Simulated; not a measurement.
# Mg(0001) / 4.25 Å vacuum / Mg(0001): a missing point of the current-voltage curve

Four biases are known. What current density flows at 1.5 V?

How it was computed: unnamed code, plane waves with PAW datasets, PBE; a slab with two metal leads whose outer parts are reservoirs, with density and current solved under bias (Landauer, 300 K). Both electrodes are alike, so the curve is odd in V.

The runs, with one result withheld:

```
bias (V)  drop between the leads' cuts (V)  current density (A/m²)
     0.3                             0.217               7.41×10¹³
     0.6                             0.448               1.23×10¹⁴
       1                             0.753               2.06×10¹⁴
     1.5                              1.08                       ?
       2                              1.36               4.76×10¹⁴
```

Worked fit:

An odd curve starts as J = aV + bV³. Least squares on the four rows gives a = 2.02×10¹⁴ A/(m² V) and b = 9.08×10¹² A/(m² V³), so at 1.5 V: 2.02×10¹⁴ × 1.5 + 9.08×10¹² × 3.375. Predicted: 3.33×10¹⁴ A/m².

What the run gave:

3.35×10¹⁴ A/m², so the prediction is 0.71 % too low. The fit misses the rows shown by up to 18 %, and the cubic term makes 15 % of the current at 2 V, too little against the scatter to be read. The conductance at 0 V, 2.85×10¹⁴ S/m², is 1.4 times a: either the curve has structure at low bias that two terms miss, or narrow levels at zero bias are poorly sampled.

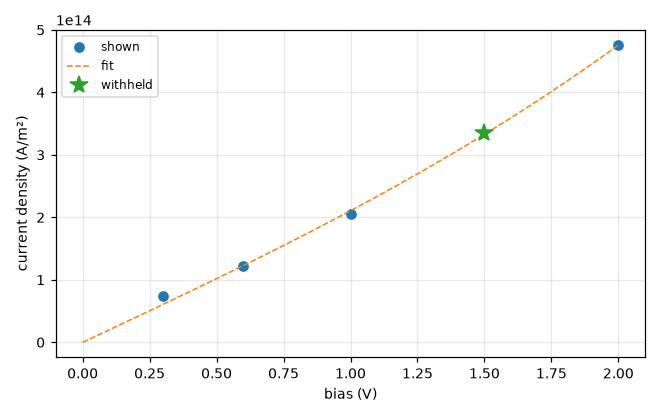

Current density against bias.

**Limits.** On every other k-point the currents of these runs, at any bias, move by up to 9.0 %. Atoms are frozen on ideal sites at every bias.

Run time: 8 min on 8 threads of Arm Neoverse V1, shared host (SCF and current under bias, PBE, Mg, 20 atoms, k-mesh 7×7×1, cutoff 420 eV).

[Logs are printed without paths, hosts, clocks, repeated set-up lines and the standing remarks that a program may print on its own settings, such as how far it seeks lower states.]
